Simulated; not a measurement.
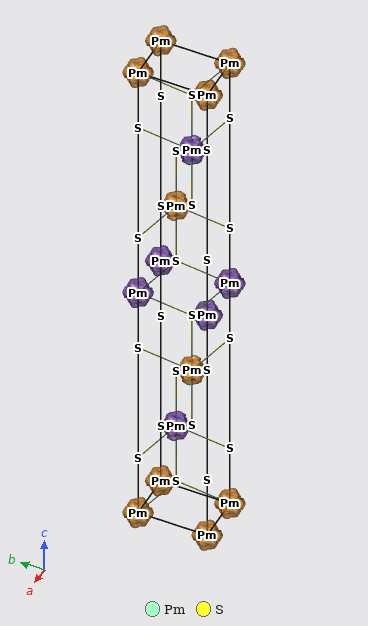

Figure. PmS2. Isosurfaces of the spin density (up minus down) at +0.6 (orange) and −0.6 e/Å³ (purple), seen at an oblique angle. Sticks mark near contacts.

Space group Fm-3m; started from the fluorite prototype, which need not be the ambient phase; the SCF solution may not be the lowest one; Hubbard U of 6 eV on Pm f only; spin-polarised.

The calculation used DFT PBE+U, scalar-relativistic, plane waves, PAW.

```xyz
18
Lattice="3.3466 0.0000 3.3466 -3.3466 3.3466 0.0000 -13.3862 -13.3862 13.3862" Properties=species:S:1:pos:R:3 pbc="T T T"
Pm    0.0000    0.0000    0.0000
Pm   -3.3465   -3.3465    6.6931
Pm  -10.0397   -6.6931   10.0397
S    -5.0199   -1.6733    5.0199
S    -8.3664   -8.3664    8.3664
S   -11.7129  -11.7129   15.0595
S    -1.6732   -1.6732    5.0198
S    -8.3665   -5.0199    8.3664
S   -11.7129  -11.7129   11.7129
Pm   -3.3466    0.0000    3.3466
Pm   -6.6931   -6.6931    6.6931
Pm  -10.0396  -10.0396   13.3862
S    -1.6733   -1.6733    1.6733
S    -5.0198   -5.0198    8.3664
S   -11.7130   -8.3664   11.7130
S    -1.6733    1.6732    1.6733
S    -5.0198   -5.0198    5.0198
S    -8.3663   -8.3664   11.7129
```

Q: Describe the spin distribution.

A: The spin density sits on Pm: +4.0 μB (×3) and −4.0 μB (×3) in one cell of 18 atoms: antiferromagnetic in this solution, which needn't be the ground state, with some nearest magnetic neighbours parallel and some opposed. The cell of the calculation (6 atoms) carries 0.0 μB of net spin moment.

The PBE+U single point behind this (6 atoms in its input) took 2.1 min (wall time) on 2 threads of Arm Neoverse V2, with a peak memory of 2.1 GiB. The command was `dft run input.yaml --threads 2 --pin off --max-ram 2662MiB --backend cpu --events-out ev --progress --plain --runs-dir out`. The host was shared, so the time is rough. The program was a development build.
